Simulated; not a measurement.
# CH4OSi: molecular dynamics (part 2 of 2)

Continued. System: CH4OSi (disordered cell, 35 atoms in the cell). Method: DFT LDA, scalar-relativistic, plane waves, PAW, no spin polarisation; cutoff 420 eV, 1×1×1 k-mesh, Fermi–Dirac smearing of 0.05 eV. It belongs to a series of runs on one base structure; here: dynamics from the start.

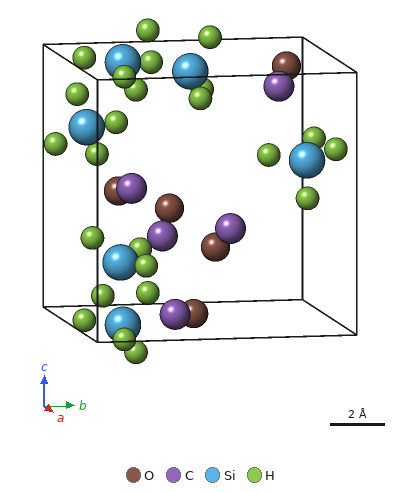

Figure 1. The geometry at step 180 of the log (spheres-only view of the cell of the calculation, seen slightly off an axis).

Trajectory as extended XYZ (Å, eV, eV/Å), 6 of the 301 frames kept, from step=0 to step=300:
```
35
Lattice="9.9160 0.0000 0.0000 0.0000 9.9160 0.0000 0.0000 0.0000 9.9160" Properties=species:S:1:pos:R:3:forces:R:3 step=0 time_fs=0.0 energy=-7331.27148 temperature=291.4
O     1.9390    4.0230    3.8052   -0.0192  -0.0335  -0.2418
C     1.8354    3.8351    2.6971    0.0342   0.0526   0.2398
O     8.8651    4.1822   10.8455    0.0662  -0.1373  -0.0347
C     9.3794    3.2090   10.5913   -0.0744   0.1182   0.0412
O     6.3777    5.1473    2.8898    0.0660   0.0374   0.0837
C     7.0474    5.5116    3.7195   -0.0480  -0.0460  -0.0866
O     6.5109    1.6791    5.2837    0.0973  -0.0296   0.0380
C     7.4964    1.2512    5.6259   -0.0820   0.0409  -0.0248
O     3.0776    9.2299    9.5580    0.0076  -0.1366  -0.1340
C     3.1169    8.4406    8.7522   -0.0191   0.1269   0.1330
Si    2.1895    5.3239    8.8869    0.0246  -0.0061   0.0052
H     2.6148    6.0684   10.1137   -0.0196  -0.0261  -0.0192
H     1.5306    4.0425    9.2999    0.0087   0.0117  -0.0201
H     1.2206    6.1585    8.1134   -0.0051  -0.0155   0.0068
H     3.3867    5.0151    8.0466   -0.0292   0.0249   0.0249
Si    9.7235    0.6554    2.8091   -0.0107  -0.0034  -0.0110
H     9.5415   -0.3656    1.7335   -0.0003   0.0314   0.0118
H     8.5571    1.5940    2.7967    0.0044  -0.0073   0.0167
H     9.7954   -0.0146    4.1450    0.0012   0.0031  -0.0190
H    10.9766    1.4317    2.5626   -0.0115  -0.0013   0.0057
Si    8.3127    8.3388    6.4781    0.0018   0.0040   0.0015
H     7.2900    8.9261    7.3975    0.0079   0.0003  -0.0010
H     8.5398    6.9070    6.8475    0.0032   0.0045   0.0005
H     7.8139    8.4097    5.0710   -0.0007  -0.0005   0.0028
H     9.5929    9.0995    6.5960    0.0023  -0.0030   0.0009
Si    5.9338    1.9919    0.0792    0.0098  -0.0013  -0.0019
H     5.9168    3.2313    0.9127   -0.0030  -0.0002   0.0005
H     5.0717    0.9472    0.7055    0.0025  -0.0034  -0.0026
H     5.4199    2.3014   -1.2900   -0.0003  -0.0037  -0.0030
H     7.3430    1.4957   -0.0128   -0.0083  -0.0021  -0.0060
Si    1.5140    1.5092    7.0794   -0.0028   0.0029  -0.0030
H     1.8901    0.0797    6.8507    0.0017   0.0040   0.0021
H     0.4021    1.5815    8.0754    0.0098  -0.0020  -0.0008
H     2.7052    2.2487    7.6042   -0.0129  -0.0040  -0.0154
H     1.0788    2.1149    5.7829   -0.0024   0.0004   0.0097
35
Lattice="9.9160 0.0000 0.0000 0.0000 9.9160 0.0000 0.0000 0.0000 9.9160" Properties=species:S:1:pos:R:3:forces:R:3 step=60 time_fs=30.0 energy=-7330.72987 temperature=217.2
O     1.7715    4.2059    3.8468    0.0043  -0.0571  -0.1168
C     1.8430    3.8660    2.7742   -0.0108   0.0444   0.1048
O     8.8851    4.1203   10.8918   -0.5621   0.9833   0.1924
C     9.4050    3.1389   10.7457    0.5461  -0.8923  -0.3467
O     6.4043    5.1199    2.9325    0.9980   0.6102   0.8754
C     7.1798    5.6049    3.6106   -0.9783  -0.6224  -0.8811
O     6.5410    1.6673    5.1673   -0.1652   0.0412  -0.0983
C     7.5248    1.2578    5.5310    0.1695   0.1110   0.1996
O     2.9480    9.2576    9.4903    0.2957  -1.3917  -1.3102
C     3.1195    8.4410    8.7063   -0.2860   1.3895   1.3192
Si    2.1614    5.3053    9.0004    0.0578   0.4358  -0.0269
H     2.7988    6.1324   10.0662   -0.0733  -0.0988   0.2153
H     1.4162    4.1269    9.5436   -0.0004   0.0870  -0.0727
H     1.3760    6.2539    8.1646   -0.4318  -0.0406   0.0942
H     3.2316    4.9173    8.0825    0.4723  -0.4178  -0.2417
Si    9.7174    0.7169    2.8495    0.4276   1.0933   0.5827
H     9.3591   -0.3921    1.9763   -0.1986  -0.2465  -0.6443
H     8.8632    1.9765    2.7514   -0.0755  -0.6653   0.1194
H     9.7015    0.1576    4.2216   -0.1158  -0.0009   0.2923
H    11.0976    1.2756    2.6511   -0.0368  -0.2351  -0.1952
Si    8.3164    8.3790    6.5037   -0.1310  -0.4350   0.9816
H     7.2811    8.8396    7.5107    0.1016   0.0586  -0.3449
H     8.4223    6.8763    6.7759   -0.0565   0.4611  -0.4592
H     7.9526    8.8317    5.1285    0.0303  -0.3451  -0.0098
H     9.6151    8.9712    6.9510   -0.0049   0.0829  -0.2116
Si    6.0024    1.9710    0.0082    0.1378  -0.4057  -0.4011
H     6.1649    2.9083    1.1542   -0.2601   0.3142  -0.1022
H     5.1350    0.8242    0.4888    0.4214   0.1180  -0.1161
H     5.3200    2.4615   -1.2705    0.2785   0.1292   0.5770
H     7.4570    1.6220   -0.3235   -0.5778  -0.1691   0.0356
Si    1.4968    1.4560    7.0803   -0.2264   1.7175   0.1839
H     1.6560    0.0442    6.9098    0.2857  -1.1039  -0.3064
H     0.3576    1.6743    8.0189   -0.0657  -0.0079   0.0668
H     2.7049    2.1242    7.6790   -0.0062  -0.2154  -0.0294
H     1.1909    2.2217    5.8148    0.0364  -0.3265   0.0746
35
Lattice="9.9160 0.0000 0.0000 0.0000 9.9160 0.0000 0.0000 0.0000 9.9160" Properties=species:S:1:pos:R:3:forces:R:3 step=120 time_fs=60.0 energy=-7330.50230 temperature=342.0
O     1.6394    4.3485    3.8448    0.1034  -0.1351  -0.3644
C     1.9377    3.9964    2.8133   -0.1267   0.1093   0.3418
O     8.7218    4.0068   10.8771   -2.3400   3.1399   0.2528
C     9.4005    3.1457   10.8078    2.3881  -3.0361  -0.3360
O     6.5440    5.1416    2.9684    0.8394   0.4938   0.7902
C     7.3078    5.6003    3.6748   -0.8242  -0.5156  -0.8027
O     6.5361    1.6310    5.1961    0.5529  -0.0229   0.1858
C     7.6025    1.4876    5.5482   -0.5654   0.0252  -0.1190
O     2.8114    9.0697    9.4238    0.0686  -0.0206  -0.0723
C     3.2687    8.3426    8.6937   -0.1097   0.0097   0.0830
Si    2.1872    5.2385    8.9814    0.2874  -0.4849   1.0045
H     2.6406    5.8863   10.2692   -0.1739   0.1515  -0.2682
H     1.6404    3.9115    9.4764    0.0332   0.2026  -0.3542
H     1.1537    6.0130    8.2749   -0.2298   0.2285  -0.1491
H     3.4077    5.0557    8.1670    0.0891  -0.1013  -0.2542
Si    9.7099    0.7883    2.8927   -0.4869   0.6793   0.2084
H     9.4232   -0.1354    1.7896   -0.3039  -0.1230  -0.4519
H     8.6951    1.9676    2.9985    0.3840  -0.9467   0.1185
H     9.8688   -0.0730    4.0950   -0.1685   0.1379   0.2761
H    10.9774    1.4506    2.6090    0.6415   0.2582  -0.0679
Si    8.2441    8.4145    6.4798    0.9965  -1.8056   0.2226
H     7.1472    8.8306    7.4030    0.0718   0.1956  -0.0780
H     8.3296    6.8222    6.4865   -0.1935   1.2770   0.0761
H     8.0878    8.7737    5.0625   -0.3369   0.2246  -0.3097
H     9.6547    8.8576    6.8540   -0.5833   0.0767   0.0979
Si    6.0558    1.8964    0.0255    1.1032  -0.3476  -0.5997
H     5.9577    2.9493    1.0674   -0.0811  -0.0731   0.1989
H     5.2058    0.6805    0.1748    0.3298  -0.2487   0.6186
H     5.4031    2.3199   -1.2031   -0.1807   0.6981  -0.7065
H     7.5795    1.6763   -0.3510   -1.2048  -0.0902   0.4535
Si    1.5478    1.4043    7.0176   -1.3438   0.8548   0.2254
H     1.6467    0.0142    6.6681    0.4876  -1.0443  -0.3075
H     0.3801    1.3899    7.9942    0.3398   0.2069  -0.1598
H     2.7361    1.9952    7.6768    0.2377   0.0446  -0.0646
H     1.0735    2.1340    5.7733    0.2988  -0.0185   0.3117
35
Lattice="9.9160 0.0000 0.0000 0.0000 9.9160 0.0000 0.0000 0.0000 9.9160" Properties=species:S:1:pos:R:3:forces:R:3 step=180 time_fs=90.0 energy=-7330.72077 temperature=368.1
O     1.7064    4.4705    3.8373   -0.3362   0.3247   0.8730
C     2.0957    4.1215    2.8488    0.3111  -0.3407  -0.8880
O     8.6377    3.9451   10.7215   -1.5837   2.0649  -0.2020
C     9.3359    3.0906   10.8104    1.6571  -1.9254   0.2136
O     6.8045    5.1649    3.0377   -0.8039  -0.5308  -0.9284
C     7.4783    5.5953    3.8152    0.8197   0.5058   0.9267
O     6.5899    1.4985    5.2311   -0.0306   0.0212   0.0196
C     7.6572    1.7790    5.4645   -0.0578  -0.0297   0.1493
O     2.6793    8.7384    9.2198    0.1403  -0.0611  -0.1013
C     3.4876    8.2831    8.5777   -0.1369   0.0874   0.1042
Si    2.1017    5.1856    9.0401   -0.0166   0.2075   0.0300
H     2.4224    5.8715   10.3523   -0.2583  -0.0073  -0.3314
H     1.7718    3.7559    9.3822   -0.0173   0.1648  -0.2081
H     1.0276    5.8630    8.2028    0.0806  -0.1941   0.4967
H     3.3062    5.3205    8.1756    0.1861  -0.2108   0.0230
Si    9.6951    0.9313    2.9643   -0.8300   0.5963  -0.0705
H     9.2989    0.3355    1.6684    0.1756  -0.0744  -0.2785
H     8.5443    1.9214    3.2840    0.6905  -0.5010  -0.0511
H     9.7968   -0.1666    3.9371   -0.1489  -0.2317   0.4462
H    10.9892    1.6400    2.9919    0.2229   0.1908  -0.2050
Si    8.1756    8.3754    6.4078    0.3209  -0.3667   1.2011
H     6.9133    8.9074    7.0514    0.1965  -0.1935  -0.2100
H     8.3612    6.8743    6.6756   -0.0208   0.6819   0.2110
H     8.1288    8.4050    4.9632   -0.1098   0.3344  -0.8792
H     9.3265    9.2388    6.9556   -0.3832  -0.4459  -0.2959
Si    6.0001    1.7953    0.0869    0.9176  -0.0739  -0.3355
H     6.0075    2.7461    1.2679   -0.1961  -0.4370  -0.1581
H     5.3248    0.4594    0.2066    0.0534   0.1620   0.3744
H     5.2999    2.4412   -1.0638    0.1085   0.1451  -0.0300
H     7.5011    1.5349   -0.2532   -0.9272   0.1229   0.1159
Si    1.6166    1.3265    6.9727   -0.0504   0.6992  -0.2203
H     2.0804    0.0418    6.4390    0.2000  -0.5390   0.0728
H     0.6302    1.1711    8.0927    0.3059  -0.0254   0.0902
H     2.8443    2.1966    7.2991   -0.6364  -0.3278  -0.0350
H     0.8127    1.8874    5.8326    0.1576   0.2075   0.0806
35
Lattice="9.9160 0.0000 0.0000 0.0000 9.9160 0.0000 0.0000 0.0000 9.9160" Properties=species:S:1:pos:R:3:forces:R:3 step=240 time_fs=120.0 energy=-7330.33072 temperature=331.9
O     1.6272    4.6085    3.7455    0.3335  -0.3353  -0.5799
C     2.1287    4.0826    2.8765   -0.3569   0.3309   0.5547
O     8.6181    3.8185   10.5540   -2.1027   2.8200  -0.2143
C     9.2995    2.9556   10.6161    2.2172  -2.6363   0.1568
O     7.0736    5.0470    2.9128   -1.5435  -1.9183  -2.8849
C     7.5224    5.6002    3.7472    1.5503   1.8618   2.8955
O     6.8060    1.4441    5.2300    0.4725   0.3376   0.1725
C     7.7846    1.9809    5.4239   -0.5613  -0.3184  -0.1018
O     2.5814    8.6089    9.0718   -2.0162   0.6318   1.2732
C     3.4918    8.2922    8.5278    2.0777  -0.7270  -1.2307
Si    1.8989    5.1143    9.1277   -0.8912  -0.0912   0.2451
H     2.2123    5.9092   10.4132   -0.0433  -0.5129  -0.6455
H     1.4960    3.6544    9.3955    0.3022   0.5954   0.0607
H     0.6742    5.7414    8.4658    0.3646  -0.0967   0.2567
H     2.9765    5.1345    8.1105    0.2946   0.0767   0.0504
Si    9.6527    0.9978    3.0187   -0.8585   0.4756   0.5510
H     9.5858    0.2830    1.7624    0.2315  -0.6250  -0.6513
H     8.5106    2.0033    2.8135    0.5269  -0.2052   0.3821
H     9.2862    0.0946    4.1805    0.1799   0.1955  -0.2438
H    10.9825    1.6362    3.2480   -0.0587   0.0900  -0.0407
Si    8.0828    8.3070    6.3723    0.2889  -0.4650   0.6968
H     6.6573    8.5031    6.6131   -0.7393  -0.1700   0.2134
H     8.5971    7.0442    7.1636   -0.2203   1.0652  -0.5791
H     8.1900    8.1450    4.9112    0.3035  -0.0650  -0.2492
H     8.5911    9.6591    6.8159    0.4200  -0.3570  -0.0216
Si    5.9683    1.6327    0.0603    0.6750  -1.1225   1.2201
H     6.1143    2.4773    1.2778   -0.2475   0.3011  -0.0030
H     5.7091    0.2323    0.6660   -0.2580   0.6482  -0.5564
H     4.9611    2.1455   -0.8964   -0.0312  -0.0386  -0.1980
H     7.4004    1.5022   -0.3672   -0.2097   0.1122  -0.5030
Si    1.8244    1.2703    6.9306    1.0888   0.5924  -0.4477
H     2.5013    0.2035    6.1052   -0.6213  -0.2060   0.0911
H     1.5709    0.8292    8.3236    0.0508  -0.0093   0.1001
H     3.0394    2.2385    6.8376   -0.8920  -0.1101   0.3476
H     0.5505    1.8565    6.3788    0.2737  -0.1247  -0.1170
35
Lattice="9.9160 0.0000 0.0000 0.0000 9.9160 0.0000 0.0000 0.0000 9.9160" Properties=species:S:1:pos:R:3:forces:R:3 step=300 time_fs=150.0 energy=-7330.27411 temperature=323.0
O     1.5315    4.7375    3.7193    0.6857  -0.7811  -0.8432
C     2.1090    4.0635    3.0061   -0.6981   0.7938   0.8163
O     8.6666    3.8082   10.4300   -2.4736   3.7344   0.3782
C     9.2835    2.9096   10.3339    2.4785  -3.7106  -0.2974
O     7.0801    4.9546    2.7868   -1.4965  -2.5826  -3.0346
C     7.4669    5.6146    3.5688    1.5102   2.5600   3.0548
O     6.9308    1.4375    5.3739   -1.7498  -0.8468  -0.2048
C     7.8863    1.9866    5.5278    1.4913   1.0489   0.3247
O     2.5678    8.6946    9.0729   -3.3273   1.5278   2.3426
C     3.4041    8.2629    8.5167    3.4044  -1.8424  -2.2146
Si    1.8683    5.1182    9.1124   -0.0359  -0.0034   0.6853
H     2.1142    5.7874   10.4363    0.2360  -0.0383  -0.1019
H     1.4787    3.7171    9.4923   -0.1004   0.0728  -0.2432
H     0.7093    5.9252    8.5858    0.2368  -0.2869  -0.3315
H     3.1321    5.0291    8.3075   -0.2459   0.2412  -0.0704
Si    9.5524    0.9970    3.0747   -0.4626   1.2153   0.8393
H     9.8679   -0.0149    2.1149    0.0905  -1.0866  -0.6379
H     8.2139    1.6595    2.7127    0.6240  -0.1371   0.0333
H     9.3695    0.5770    4.5241    0.2676  -0.2220  -0.4871
H    10.7439    1.9212    3.0115   -0.3244   0.1232   0.0714
Si    7.9910    8.3672    6.4417   -0.8854   0.0839   1.2830
H     6.4945    8.1346    6.7375    0.6094   0.3258  -0.2556
H     8.6183    7.2317    7.1937    0.2614   0.1671  -0.0697
H     8.2445    8.2260    5.0127    0.1577   0.0914  -0.5660
H     8.4039    9.7387    7.0199   -0.0679  -0.7305  -0.3185
Si    6.0177    1.5537   -0.0634   -0.3353  -0.4803   0.8584
H     6.0356    2.5632    1.0521    0.0717   0.0606  -0.2691
H     5.6939    0.2394    0.7011    0.4107   0.5528  -0.6993
H     4.9078    1.8354   -1.0053   -0.2103   0.0500  -0.1011
H     7.2912    1.6249   -0.8483    0.0026  -0.2658   0.1584
Si    2.0065    1.2821    6.9030    0.5432   0.0453  -1.3718
H     2.3013    0.1065    5.8463   -0.2708   1.0144   1.0740
H     2.3543    0.8781    8.2933   -0.1083   0.1337  -0.1108
H     2.8747    2.5033    6.5038   -0.3935  -0.6602   0.2132
H     0.5748    1.7236    6.7573    0.1041  -0.1681   0.0954
```

This output came from the following input.

The input:
```yaml
crystal:
  lattice:
    - [9.915962, 0.0, 0.0]
    - [0.0, 9.915962, 0.0]
    - [0.0, 0.0, 9.915962]
  atoms:
    - { symbol: O, position: [0.19553992, 0.40571416, 0.3837468] }
    - { symbol: C, position: [0.1850944, 0.38676176, 0.27199579] }
    - { symbol: O, position: [0.8940259, 0.42176374, 1.09374317] }
    - { symbol: C, position: [0.94588621, 0.32361848, 1.06810162] }
    - { symbol: O, position: [0.6431764, 0.51908872, 0.29143384] }
    - { symbol: C, position: [0.71071329, 0.55583505, 0.37510449] }
    - { symbol: O, position: [0.65661288, 0.16933356, 0.53284562] }
    - { symbol: C, position: [0.75599627, 0.12617998, 0.56735665] }
    - { symbol: O, position: [0.31037209, 0.93081581, 0.96390474] }
    - { symbol: C, position: [0.3143355, 0.85121752, 0.88263374] }
    - { symbol: Si, position: [0.22081024, 0.53689735, 0.8962236] }
    - { symbol: H, position: [0.2636961, 0.61198098, 1.01994609] }
    - { symbol: H, position: [0.15435455, 0.40767502, 0.93787433] }
    - { symbol: H, position: [0.12309727, 0.62107349, 0.81821128] }
    - { symbol: H, position: [0.34153749, 0.50576115, 0.81148344] }
    - { symbol: Si, position: [0.98058729, 0.06609552, 0.28328768] }
    - { symbol: H, position: [0.96223552, -0.03687471, 0.17481741] }
    - { symbol: H, position: [0.86296189, 0.16075353, 0.2820369] }
    - { symbol: H, position: [0.9878416, -0.00147137, 0.418017] }
    - { symbol: H, position: [1.10695892, 0.14437975, 0.25843142] }
    - { symbol: Si, position: [0.83831147, 0.84094462, 0.65330076] }
    - { symbol: H, position: [0.73517765, 0.90017077, 0.74601824] }
    - { symbol: H, position: [0.86121385, 0.69655404, 0.6905525] }
    - { symbol: H, position: [0.78801727, 0.84810094, 0.51140101] }
    - { symbol: H, position: [0.96741724, 0.91765799, 0.66519146] }
    - { symbol: Si, position: [0.59840679, 0.20087828, 0.00798919] }
    - { symbol: H, position: [0.59669347, 0.32587096, 0.09203943] }
    - { symbol: H, position: [0.51146623, 0.09552284, 0.071152] }
    - { symbol: H, position: [0.54658221, 0.23209361, -0.1300922] }
    - { symbol: H, position: [0.74051971, 0.15084088, -0.00129428] }
    - { symbol: Si, position: [0.15268593, 0.15219828, 0.71394053] }
    - { symbol: H, position: [0.19061071, 0.00803908, 0.69087681] }
    - { symbol: H, position: [0.04055224, 0.15949394, 0.81438211] }
    - { symbol: H, position: [0.27281413, 0.22677304, 0.76686266] }
    - { symbol: H, position: [0.10879639, 0.21328385, 0.58319206] }
basis:
  ecutwfc: 420.0
kpoints:
  mp_grid: { grid: [1, 1, 1] }
hamiltonian:
  xc: lda
scf:
  occupations: { method: fermi_dirac, width: 0.05 }
  lower_state_search: "off"
md:
  timestep: 0.5
  n_steps: 300
  ensemble: nvt_langevin
  temperature: 300.0
  initial_velocities: maxwell_boltzmann
  seed: 759276
  friction: 0.02
```

Launch command:
```bash
dft run input.yaml --threads 1 --pin off --max-ram 3072MiB --backend cpu --events-out ev --progress --plain --runs-dir out
```

Key numbers:

| quantity | value |
| --- | --- |
| outcome | finished |
| mean temperature over the second half | 333 K |
| trajectory | 300 steps, 150 fs |
| ensemble | nvt_langevin |
| temperature in the input | 300.0 K |
| time step | 0.5 fs |
| electrons treated | 90 |
| potential energy (free energy of the electrons) (last step) | −7330.2741 eV |
| Fermi energy (last step) | −2.679 eV |
| largest force (length of the vector) (last step) | 4.495 eV/Å |
| hardware | 1 thread of Intel Xeon (Granite Rapids), 16 GiB of memory available, shared host |
| wall time | 8.8 min |
| peak memory | 0.68 GiB |

Notes:

The k-point mesh may be coarse for a cell of this size, so the results may not be converged. So short a trajectory is not equilibrated. The logged temperature at the start can lie below the typed one, since it is counted over all degrees of freedom.
